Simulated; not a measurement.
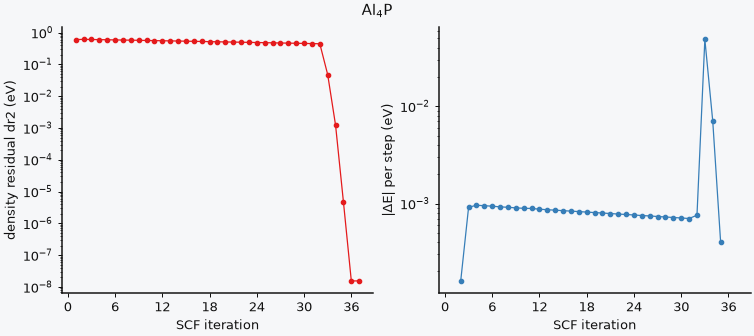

The plot shows the SCF iterations of a calculation: density residual dr2, step-to-step change of the Harris–Foulkes energy. Energy differences below 3 × 10⁻⁶ eV aren't drawn. The starting density is a sum of atomic densities corrected by a trained network.

Al$_{4}$P (5 atoms in the cell), run with an electronic-structure code.

```
crystal:
  lattice:
    - [4.5084634414, 0.0, 0.0]
    - [-2.2542317207, 3.9044438722, 0.0]
    - [0.0, 0.0, 7.4505414282]
  atoms:
    - { symbol: Al, position: [0.0, 0.0, 0.8207555442] }
    - { symbol: Al, position: [0.0, 0.0, 0.1792444558] }
    - { symbol: Al, position: [0.3333333333, 0.6666666667, 0.5] }
    - { symbol: Al, position: [0.6666666667, 0.3333333333, 0.5] }
    - { symbol: P, position: [0.0, 0.0, 0.5] }
basis:
  ecutwfc: 420
kpoints:
  mp_grid: { grid: [12, 12, 6] }
hamiltonian:
  xc: pbe
scf:
  occupations: { method: gaussian, width: 0.1 }
  mixing: { algorithm: anderson, beta: 0.005, ndim: 1 }
  max_iter: 80
output:
  forces: true
  eigenvalues: true
  stress: true
```

Command:
```bash
dft run input.yaml --threads 1 --pin off --max-ram 2560MiB --backend cpu --events-out ev --progress --plain --runs-dir out
```

How did this run end?

It converged, after 37 iterations. Up to iteration 32 density mixing fails to converge: the residual only creeps down, by about 1 % a step, and is still near 0.4. After iteration 32 the program gave up density mixing and went on by direct minimisation of the free energy, which closed the SCF.

What is the residual at the start and at the end?

It starts near 0.6 and ends near 2 × 10⁻⁸ eV.

Is anything amiss with this input?

The input holds an odd setting (mixing far too weak). The SCF closed; whether the result suffers can't be told from this run alone.

The run behind this (5 atoms in its input) took 45 s (wall time) on one thread of Arm Neoverse V2, with a peak memory of 0.53 GiB. The host was shared with other jobs. The program was a development build.
